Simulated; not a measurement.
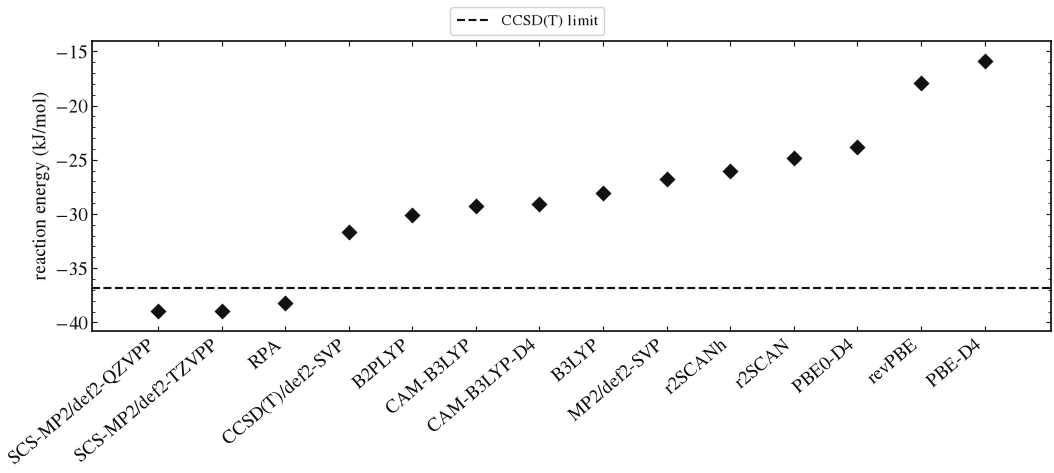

Electronic reaction energy of C₂H₇AlO ([CH3][Al]([CH3])[OH]) + CF₃ (F[C](F)F) [doublet] → C₂H₆AlO ([CH2][Al]([CH3])[OH]) [doublet] + CHF₃ (FC(F)F) (SMILES in brackets) at several levels (functionals in def2-TZVPP unless a basis is named), isolated molecules at PBE0-D4 triple-zeta geometries, minima by their frequencies, no zero-point or thermal terms. The line is frozen-core CCSD(T) at the basis limit (MP2 extrapolated from triple and quadruple zeta, plus CCSD(T) less MP2 in a smaller set). RPA and B2PLYP hold a correlation term that converges slowly with the basis, so part of the distance to the limit is basis error. No dispersion term is added to B2PLYP, CAM-B3LYP, B3LYP, r2SCANh, r2SCAN and revPBE. The distance of SCS-MP2/def2-QZVPP, SCS-MP2/def2-TZVPP, CCSD(T)/def2-SVP and MP2/def2-SVP to the limit includes basis error.

What do zero-point energy and temperature add?

Zero-point change 1.4 kJ/mol; at 298.15 K and 1 bar the CCSD(T) limit plus thermal terms gives an enthalpy of reaction of −36.1 and a free energy of −31.5 kJ/mol (harmonic PBE0-D4 modes, ideal gas).

What range do the values span, the line included?

From −39.0 kJ/mol (SCS-MP2/def2-QZVPP) to −15.8 kJ/mol (PBE-D4).
